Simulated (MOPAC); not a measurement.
**Frequency calculation, with input and output: ZnHSF**

- system: ZnHSF
- method: PM6-DH2X, closed shell, dispersion DH2X (MOPAC 23.2.5)

The geometry was optimised with PM6-DH2X.

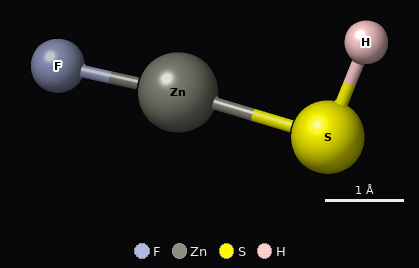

**Figure 1.** The structure (ball-and-stick view, seen at a tilt). Sticks mark near contacts. Bond lengths as drawn: F–Zn 1.69 Å, H–S 1.36 Å and S–Zn 2.13 Å.

### Input (job.mop)
```
FORCE THERMO PM6-DH2X AUX(PRECISION=9) THREADS=1
FHSZn

F     -0.427844 1     0.250129 1     2.320021 1
Zn    -0.286059 1     0.126996 1     0.645272 1
S     -0.243437 1     0.028799 1    -1.479581 1
H      0.994013 1    -0.499059 1    -1.648742 1
```

Command:
```bash
mopac job.mop
```

### What the program printed
```
MOPAC v23.2.5
PM6-DH2X CALCULATION RESULTS

 *  PM6-DH2X   - CORRECT DISPERSION, HALOGEN AND HYDROGEN BOND TERMS USING PM6-DH2X
 *  FORCE      - FORCE CALCULATION SPECIFIED
 *  THREADS=1  - MULTI-THREADING NOT USED
 *  AUX        - OUTPUT AUXILIARY INFORMATION
 *  THERMO     - THERMODYNAMIC QUANTITIES TO BE CALCULATED
FORCE THERMO PM6-DH2X AUX(PRECISION=9) THREADS=1
 FHSZn

   ATOM   CHEMICAL          X               Y               Z
  NUMBER   SYMBOL      (ANGSTROMS)     (ANGSTROMS)     (ANGSTROMS)

     1       F         -0.42784400  *   0.25012900  *   2.32002100  *
     2      Zn         -0.28605900  *   0.12699600  *   0.64527200  *
     3       S         -0.24343700  *   0.02879900  *  -1.47958100  *
     4       H          0.99401300  *  -0.49905900  *  -1.64874200  *

          CARTESIAN COORDINATES

    NO.       ATOM           X           Y           Z

     1         F         -0.4278      0.2501      2.3200
     2        Zn         -0.2861      0.1270      0.6453
     3         S         -0.2434      0.0288     -1.4796
     4         H          0.9940     -0.4991     -1.6487

           Empirical Formula: H F Zn S  =     4 atoms

      MOLECULAR POINT GROUP   :   Cs

      RHF CALCULATION, NO. OF DOUBLY OCCUPIED LEVELS = 8

          *********************************************
          *                                           *
          *                 WARNING                   *
          *                                           *
          *********************************************

          Dispersion parameters missing for Zinc

          *********************************************
          *                                           *
          *              END OF WARNING               *
          *                                           *
          *********************************************

          HEAT OF FORMATION =     -68.814600 KCALS/MOLE

          CARTESIAN COORDINATE DERIVATIVES

   NUMBER  ATOM         X            Y            Z

     1       F     -0.011234     0.001916     0.001373
     2      Zn      0.014638    -0.000718    -0.002448
     3       S     -0.007822     0.000688     0.000953
     4       H      0.004421    -0.001885     0.000123

 DIPOLE           X         Y         Z       TOTAL
 POINT-CHG.     4.158    -1.167     0.001     4.319
 HYBRID        -1.413     0.263    -0.000     1.438
 SUM            2.745    -0.904     0.001     2.890

          GRADIENT NORM =   0.02093

          MOLECULAR WEIGHT =  117.45

          ROTATIONAL CONSTANTS IN CM(-1)

          A =    9.43339723   B =    0.08783542   C =    0.08702512

           PRINCIPAL MOMENTS OF INERTIA IN UNITS OF 10**(-40)*GRAM-CM**2

          A =        2.9674   B =      318.6955   C =      321.6629

          ORIENTATION OF MOLECULE IN FORCE CALCULATION

    NO.       ATOM         X         Y         Z

     1          F      -2.0129   -0.0304   -0.0000
     2         Zn      -0.3276   -0.0304   -0.0000
     3          S       1.7948    0.1178   -0.0000
     4          H       2.1055   -1.2020    0.0015

    FIRST DERIVATIVES WILL BE USED IN THE CALCULATION OF SECOND DERIVATIVES

          ESTIMATED TIME TO COMPLETE CALCULATION =        0.19 SECONDS

    FOR POINT-GROUP Cs   THERE ARE   2 UNIQUE SYMMETRY FUNCTIONS.

 STEP:   1 TIME =     0.01 SECS, INTEGRAL =      0.01 TIME LEFT: 172799.98
 STEP:   2 TIME =     0.00 SECS, INTEGRAL =      0.01 TIME LEFT: 172799.98
 STEP:   3 TIME =     0.01 SECS, INTEGRAL =      0.02 TIME LEFT: 172799.98
 STEP:   4 TIME =     0.01 SECS, INTEGRAL =      0.02 TIME LEFT: 172799.97
 STEP:   5 TIME =     0.00 SECS, INTEGRAL =      0.02 TIME LEFT: 172799.97
 STEP:   6 TIME =     0.01 SECS, INTEGRAL =      0.03 TIME LEFT: 172799.96
 STEP:   7 TIME =     0.00 SECS, INTEGRAL =      0.03 TIME LEFT: 172799.96
 STEP:   8 TIME =     0.01 SECS, INTEGRAL =      0.04 TIME LEFT: 172799.95
 STEP:   9 TIME =     0.01 SECS, INTEGRAL =      0.05 TIME LEFT: 172799.95
 STEP:  10 TIME =     0.01 SECS, INTEGRAL =      0.05 TIME LEFT: 172799.94
 STEP:  11 TIME =     0.00 SECS, INTEGRAL =      0.05 TIME LEFT: 172799.94
 STEP:  12 TIME =     0.01 SECS, INTEGRAL =      0.06 TIME LEFT: 172799.93

(To convert to Hartree/Bohr^2, multiply by (10^(-21) x N x a0^2)/(4.184 x 627.51) =  0.0642)

           FORCE MATRIX IN MILLIDYNES/ANGSTROM

                  F  1      Zn  2       S  3       H  4
 ------------------------------------------------------
     F    1   3.987514
    Zn    2   4.071146   6.043488
     S    3   0.105364   1.848029   4.646020
     H    4   0.033744   0.317261   4.011095   4.093234

          HEAT OF FORMATION =     -68.814600 KCALS/MOLE

          ZERO POINT ENERGY       6.761 KCAL/MOL

           NORMAL COORDINATE ANALYSIS (Total motion = 1 Angstrom)

   Root No.       1         2         3         4         5         6

                 1 A'      1 A"      2 A'      3 A'      4 A'      5 A'

                 118.4     124.5     357.4     692.1     776.8    2660.3

           1    0.0070   -0.0000   -0.2085    0.5157    0.0187   -0.0004
           2    0.3561    0.0003    0.0053    0.0011   -0.0020   -0.0001
           3   -0.0003    0.2792   -0.0000    0.0000    0.0000    0.0000
           4    0.0066    0.0000   -0.1243   -0.1746   -0.0091    0.0006
           5   -0.1824   -0.0001   -0.0128   -0.0048    0.0100   -0.0001
           6    0.0002   -0.1445    0.0000   -0.0000   -0.0000   -0.0000
           7   -0.0244   -0.0000    0.3677    0.0582   -0.0211    0.0067
           8    0.1544    0.0001    0.0223    0.0108   -0.0260   -0.0291
           9   -0.0001    0.1147   -0.0000   -0.0000    0.0000    0.0000
          10    0.2179   -0.0000    0.2975   -0.2442    0.9087   -0.2446
          11    0.2135    0.0005    0.0200   -0.0552    0.2167    0.9377
          12   -0.0008    0.4616   -0.0000    0.0001   -0.0002   -0.0011

           MASS-WEIGHTED COORDINATE ANALYSIS (NORMAL COORDINATES)

   Root No.       1         2         3         4         5         6

                 1 A'      1 A"      2 A'      3 A'      4 A'      5 A'

                 118.4     124.5     357.4     692.1     776.8    2660.3

           1    0.0131   -0.0000   -0.3624    0.8363    0.0845   -0.0016
           2    0.6638    0.0006    0.0093    0.0017   -0.0090   -0.0004
           3   -0.0006    0.6521   -0.0000    0.0000    0.0000    0.0000
           4    0.0227    0.0000   -0.4008   -0.5254   -0.0760    0.0050
           5   -0.6310   -0.0006   -0.0413   -0.0143    0.0836   -0.0012
           6    0.0006   -0.6261    0.0000   -0.0000   -0.0001   -0.0000
           7   -0.0591   -0.0000    0.8303    0.1226   -0.1239    0.0383
           8    0.3739    0.0003    0.0504    0.0227   -0.1523   -0.1670
           9   -0.0003    0.3481   -0.0000   -0.0000    0.0002    0.0002
          10    0.0936   -0.0000    0.1191   -0.0912    0.9438   -0.2486
          11    0.0917    0.0003    0.0080   -0.0206    0.2251    0.9533
          12   -0.0003    0.2483   -0.0000    0.0000   -0.0002   -0.0011

          DESCRIPTION OF VIBRATIONS

 VIBRATION          1    1A'         ATOM PAIR     ENERGY CONTRIBUTION    RADIAL
 FREQUENCY           118.43         Zn2 -- S 3         +72.9% (167.8%)      0.0%
 TRANSITION DIPOLE   1.2295         F 1 -- Zn2         +22.4% ( 93.1%)      0.0%
 TRAVEL (Ang.)       0.1965         S 3 -- H 4          +4.7% ( 42.7%)     93.2%
 REDUCED MASS       14.7446
 EFFECTIVE MASS     97.1930
 FORCE CONSTANT      0.1218

 VIBRATION          2    1A"         ATOM PAIR     ENERGY CONTRIBUTION    RADIAL
 FREQUENCY           124.53         F 1 -- Zn2         +68.8% ( 81.7%)      0.0%
 TRANSITION DIPOLE   0.7000         Zn2 -- S 3         +26.9% ( 51.0%)      0.0%
 TRAVEL (Ang.)       0.1970         S 3 -- H 4          +4.3% ( 20.4%)      0.0%
 REDUCED MASS       13.9549
 EFFECTIVE MASS     33.0116
 FORCE CONSTANT      0.1275

 VIBRATION          3    2A'         ATOM PAIR     ENERGY CONTRIBUTION    RADIAL
 FREQUENCY           357.40         Zn2 -- S 3         +64.1% (107.6%)    100.0%
 TRANSITION DIPOLE   0.6093         S 3 -- H 4         +29.4% ( 72.8%)      2.9%
 TRAVEL (Ang.)       0.1041         F 1 -- Zn2          +6.5% ( 34.4%)     36.6%
 REDUCED MASS       17.4012
 EFFECTIVE MASS     38.6734
 FORCE CONSTANT      1.3096

 VIBRATION          4    3A'         ATOM PAIR     ENERGY CONTRIBUTION    RADIAL
 FREQUENCY           692.12         F 1 -- Zn2         +88.2% ( 98.5%)    100.0%
 TRANSITION DIPOLE   1.1715         Zn2 -- S 3         +10.2% ( 33.5%)    100.0%
 TRAVEL (Ang.)       0.0826         S 3 -- H 4          +1.6% ( 13.5%)      0.1%
 REDUCED MASS       14.2917
 EFFECTIVE MASS     29.4122
 FORCE CONSTANT      4.0337

 VIBRATION          5    4A'         ATOM PAIR     ENERGY CONTRIBUTION    RADIAL
 FREQUENCY           776.80         S 3 -- H 4         +98.0% ( 98.5%)      1.2%
 TRANSITION DIPOLE   0.1998         F 1 -- Zn2          +1.0% ( 10.0%)     75.0%
 TRAVEL (Ang.)       0.3019         Zn2 -- S 3          +1.0% (  9.7%)      7.1%
 REDUCED MASS        0.9526
 EFFECTIVE MASS      1.9762
 FORCE CONSTANT      0.3387

 VIBRATION          6    5A'         ATOM PAIR     ENERGY CONTRIBUTION    RADIAL
 FREQUENCY          2660.30         S 3 -- H 4         +99.9% (100.0%)    100.0%
 TRANSITION DIPOLE   0.8654
 TRAVEL (Ang.)       0.1611
 REDUCED MASS        0.9772
 EFFECTIVE MASS      1.3027
 FORCE CONSTANT      4.0745

      SYMMETRY NUMBER FOR POINT-GROUP Cs  =  1

          SYSTEM IS A GROUND STATE

 FHSZn

          MOLECULE IS NOT LINEAR

          THERE ARE  6 GENUINE VIBRATIONS IN THIS SYSTEM
          THIS THERMODYNAMICS CALCULATION IS LIMITED TO
          MOLECULES WHICH HAVE NO INTERNAL ROTATIONS

                    CALCULATED THERMODYNAMIC PROPERTIES
                                          *
   TEMP. (K)   PARTITION FUNCTION   H.O.F.    ENTHALPY  HEAT CAPACITY ENTROPY
                                   KCAL/MOL   CAL/MOLE    CAL/K/MOL  CAL/K/MOL

 298.00  VIB.     0.6564D+01                  1218.2782     6.9557     7.8273
         ROT.     0.1968D+05                   888.2803     2.9808    22.6285
         INT.     0.1291D+06                  2106.5585     9.9365    30.4558
         TRA.     0.1231D+28                  1480.4672     4.9680    40.1951
         TOT.                      -68.815    3587.0257    14.9045    70.6509

 200.00  VIB.     0.3225D+01                   604.1849     5.4858     5.3480
         ROT.     0.1082D+05                   596.1613     2.9808    21.4398
         INT.     0.3489D+05                  1200.3462     8.4666    26.7878
         TRA.     0.6766D+27                   993.6021     4.9680    38.2140
         TOT.                      -70.208    2193.9483    13.4346    65.0018

 210.00  VIB.     0.3479D+01                   659.9195     5.6603     5.6199
         ROT.     0.1164D+05                   625.9693     2.9808    21.5853
         INT.     0.4049D+05                  1285.8889     8.6411    27.2052
         TRA.     0.7279D+27                  1043.2822     4.9680    38.4564
         TOT.                      -70.072    2329.1711    13.6091    65.6615

 220.00  VIB.     0.3749D+01                   717.3733     5.8296     5.8871
         ROT.     0.1248D+05                   655.7774     2.9808    21.7239
         INT.     0.4680D+05                  1373.1507     8.8104    27.6111
         TRA.     0.7805D+27                  1092.9623     4.9680    38.6875
         TOT.                      -69.936    2466.1130    13.7784    66.2986

 230.00  VIB.     0.4038D+01                   776.4931     5.9935     6.1499
         ROT.     0.1334D+05                   685.5855     2.9808    21.8564
         INT.     0.5388D+05                  1462.0785     8.9743    28.0063
         TRA.     0.8344D+27                  1142.6424     4.9680    38.9083
         TOT.                      -69.797    2604.7210    13.9423    66.9147

 240.00  VIB.     0.4346D+01                   837.2238     6.1517     6.4083
         ROT.     0.1422D+05                   715.3935     2.9808    21.9833
         INT.     0.6181D+05                  1552.6174     9.1325    28.3916
         TRA.     0.8894D+27                  1192.3226     4.9680    39.1198
         TOT.                      -69.657    2744.9399    14.1006    67.5114

 250.00  VIB.     0.4675D+01                   899.5087     6.3043     6.6626
         ROT.     0.1512D+05                   745.2016     2.9808    22.1050
         INT.     0.7067D+05                  1644.7103     9.2851    28.7676
         TRA.     0.9455D+27                  1242.0027     4.9680    39.3226
         TOT.                      -69.515    2886.7130    14.2531    68.0901

 260.00  VIB.     0.5024D+01                   963.2899     6.4510     6.9127
         ROT.     0.1603D+05                   775.0097     2.9808    22.2219
         INT.     0.8055D+05                  1738.2996     9.4318    29.1346
         TRA.     0.1003D+28                  1291.6828     4.9680    39.5174
         TOT.                      -69.372    3029.9824    14.3998    68.6520

 270.00  VIB.     0.5395D+01                  1028.5090     6.5919     7.1588
         ROT.     0.1697D+05                   804.8177     2.9808    22.3344
         INT.     0.9155D+05                  1833.3268     9.5727    29.4932
         TRA.     0.1061D+28                  1341.3629     4.9680    39.7049
         TOT.                      -69.227    3174.6896    14.5407    69.1981

 280.00  VIB.     0.5790D+01                  1095.1077     6.7269     7.4010
         ROT.     0.1792D+05                   834.6258     2.9808    22.4428
         INT.     0.1038D+06                  1929.7335     9.7077    29.8438
         TRA.     0.1121D+28                  1391.0430     4.9680    39.8856
         TOT.                      -69.081    3320.7765    14.6757    69.7294

 290.00  VIB.     0.6210D+01                  1163.0282     6.8562     7.6393
         ROT.     0.1889D+05                   864.4339     2.9808    22.5474
         INT.     0.1173D+06                  2027.4621     9.8371    30.1867
         TRA.     0.1181D+28                  1440.7231     4.9680    40.0599
         TOT.                      -68.933    3468.1852    14.8051    70.2467

 300.00  VIB.     0.6655D+01                  1232.2139     6.9800     7.8739
         ROT.     0.1987D+05                   894.2419     2.9808    22.6485
         INT.     0.1323D+06                  2126.4558     9.9608    30.5223
         TRA.     0.1243D+28                  1490.4032     4.9680    40.2284
         TOT.                      -68.785    3616.8590    14.9288    70.7507

 310.00  VIB.     0.7127D+01                  1302.6093     7.0982     8.1047
         ROT.     0.2088D+05                   924.0500     2.9808    22.7462
         INT.     0.1488D+06                  2226.6592    10.0790    30.8509
         TRA.     0.1306D+28                  1540.0833     4.9680    40.3913
         TOT.                      -68.635    3766.7425    15.0470    71.2421

 320.00  VIB.     0.7628D+01                  1374.1606     7.2112     8.3319
         ROT.     0.2189D+05                   953.8580     2.9808    22.8408
         INT.     0.1670D+06                  2328.0187    10.1920    31.1727
         TRA.     0.1369D+28                  1589.7634     4.9680    40.5490
         TOT.                      -68.484    3917.7821    15.1600    71.7217

 330.00  VIB.     0.8158D+01                  1446.8162     7.3191     8.5554
         ROT.     0.2293D+05                   983.6661     2.9808    22.9326
         INT.     0.1870D+06                  2430.4823    10.2999    31.4880
         TRA.     0.1434D+28                  1639.4435     4.9680    40.7019
         TOT.                      -68.332    4069.9258    15.2679    72.1898

 340.00  VIB.     0.8719D+01                  1520.5262     7.4221     8.7755
         ROT.     0.2398D+05                  1013.4742     2.9808    23.0215
         INT.     0.2091D+06                  2534.0004    10.4029    31.7970
         TRA.     0.1500D+28                  1689.1236     4.9680    40.8502
         TOT.                      -68.179    4223.1240    15.3709    72.6472

 350.00  VIB.     0.9313D+01                  1595.2431     7.5205     8.9920
         ROT.     0.2504D+05                  1043.2822     2.9808    23.1079
         INT.     0.2332D+06                  2638.5253    10.5013    32.1000
         TRA.     0.1566D+28                  1738.8037     4.9680    40.9942
         TOT.                      -68.024    4377.3290    15.4693    73.0942

 360.00  VIB.     0.9940D+01                  1670.9215     7.6145     9.2052
         ROT.     0.2612D+05                  1073.0903     2.9808    23.1919
         INT.     0.2597D+06                  2744.0118    10.5953    32.3971
         TRA.     0.1634D+28                  1788.4838     4.9680    41.1341
         TOT.                      -67.869    4532.4956    15.5633    73.5313

 370.00  VIB.     0.1060D+02                  1747.5184     7.7042     9.4151
         ROT.     0.2722D+05                  1102.8984     2.9808    23.2736
         INT.     0.2886D+06                  2850.4167    10.6850    32.6887
         TRA.     0.1702D+28                  1838.1639     4.9680    41.2703
         TOT.                      -67.713    4688.5807    15.6531    73.9589

 380.00  VIB.     0.1130D+02                  1824.9930     7.7900     9.6217
         ROT.     0.2833D+05                  1132.7064     2.9808    23.3531
         INT.     0.3202D+06                  2957.6994    10.7708    32.9748
         TRA.     0.1772D+28                  1887.8440     4.9680    41.4027
         TOT.                      -67.556    4845.5434    15.7389    74.3775

 390.00  VIB.     0.1204D+02                  1903.3068     7.8721     9.8251
         ROT.     0.2946D+05                  1162.5145     2.9808    23.4305
         INT.     0.3547D+06                  3065.8212    10.8529    33.2556
         TRA.     0.1842D+28                  1937.5242     4.9680    41.5318
         TOT.                      -67.398    5003.3454    15.8209    74.7874

 400.00  VIB.     0.1282D+02                  1982.4235     7.9507    10.0254
         ROT.     0.3060D+05                  1192.3226     2.9808    23.5060
         INT.     0.3923D+06                  3174.7460    10.9315    33.5314
         TRA.     0.1914D+28                  1987.2043     4.9680    41.6576
         TOT.                      -67.240    5161.9503    15.8995    75.1890

   *: NOTE: HEATS OF FORMATION ARE RELATIVE TO THE
            ELEMENTS IN THEIR STANDARD STATE AT 298K
              (=  Standard Enthalpy of Formation).

            Hvib:  Zero-point energy is not included.
                   frequencies of less than zero cm-1 are not included.
            Hrot = (3/2)RT
            Htra = (3/2)RT + pV = (5/2)RT

            Heat capacity is Cp, not Cv

           FORCE CONSTANT IN CARTESIAN COORDINATES (Millidynes/A)

    ATOM   CHEMICAL       X               Y               Z
   NUMBER   SYMBOL  FORCE CONSTANT  FORCE CONSTANT  FORCE CONSTANT

      1       F        3.987009        0.070982        0.074638
      2      Zn        6.024594        0.389060        0.231523
      3       S        2.170681        4.041368        0.037360
      4       H        0.582557        3.837700        0.002900

 *                    *
 * JOB ENDED NORMALLY *
 *                    *

 TOTAL JOB TIME:             0.07 SECONDS

 == MOPAC DONE ==
```

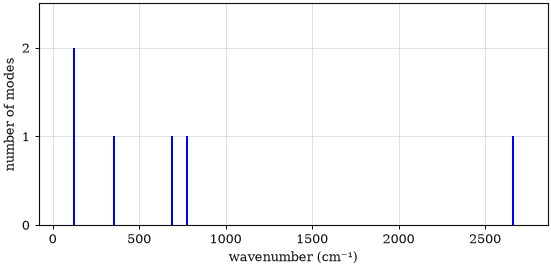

**Figure 2.** Harmonic vibrational wavenumbers from the force constants; neighbouring modes closer than 12 cm⁻¹ are counted in one stick. 6 modes from 118 to 2660 cm⁻¹, none imaginary.

### Summary

- outcome: converged
- heat of formation: −68.81 kcal/mol
- basis functions: 18
- zero-point energy: 0.010775 hartree
- wavenumbers, lowest and highest: 118 and 2660 cm⁻¹
- hardware: 1 thread of Arm Neoverse N1, 98 GiB of memory available, shared host
- peak memory: 0.072 GiB

MOPAC's energies along a path are heats of formation.
